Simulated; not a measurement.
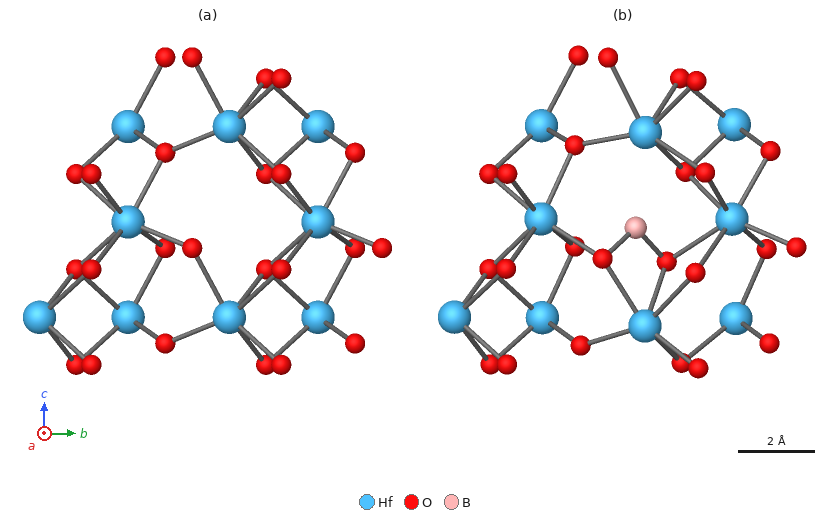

Left: perfect HfO₂. Right: the same region with one point defect, after relaxing the atoms in a supercell of 96 sites. A ball-and-stick model of the atoms within 5.4 Å of one point, in a slice 4.2 Å thick across the line of sight, seen along the a axis.

All numbers below come from DFT, PBEsol, PAW, plane waves. (plane-wave cutoff 420 eV; k-point mesh 1 × 1 × 1; mesh shifted by (0.25, 0.25, 0.25); collinear spin) Fermi-Dirac smearing of 0.01 eV. The axes drawn are those of the host's conventional cell.

Q: Which defect is it?

A: An extra boron atom is put between the host's atoms (an interstitial).

The charge state of the cell is 0.

Q: What does the relaxation do around it?

A: The B atom starts with 4 O at 1.86 Å, 1 Hf at 1.92 Å around its place and ends with 2 O at 1.44 to 1.51 Å. Of the host's atoms, an oxygen atom moves furthest from its site, by 0.49 Å. The B atom itself moves 0.82 Å from where it was put. The cell's net moment is 1.00 μB.

Time and hardware: the PBEsol relaxation behind this (97 atoms in its input) took 15 s of wall time on one NVIDIA GB200 GPU, with 8 threads of Arm Neoverse V2. The machine was shared, and the program was a development build.
